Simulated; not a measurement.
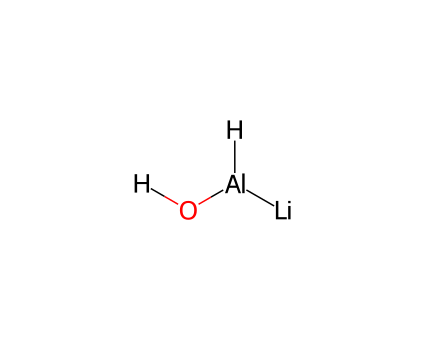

Structural formula above. The geometry was computed by an optimisation with PBE0-D4/def2-TZVP. No frequency run is at hand to confirm it as a minimum.

What does the molecule look like in three dimensions?

It has 5 atoms: 1 aluminium, 2 hydrogen, 1 lithium and 1 oxygen (AlH2LiO). SMILES: `[Li][AlH][OH]`. This geometry has Cs symmetry. All atoms lie on one plane. Coordination: 1 Al trigonal planar; 1 O bent.

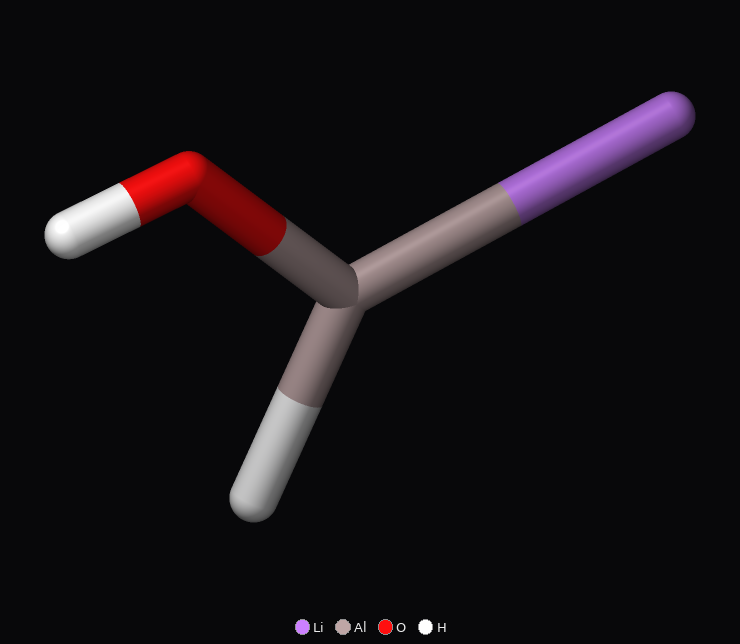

The PBE0-D4/def2-TZVP relaxation behind this (5 atoms in its input) needed 19 s (wall time) on 2 threads of Arm Neoverse V1. The host was shared, so the time is rough. The program was a development build.
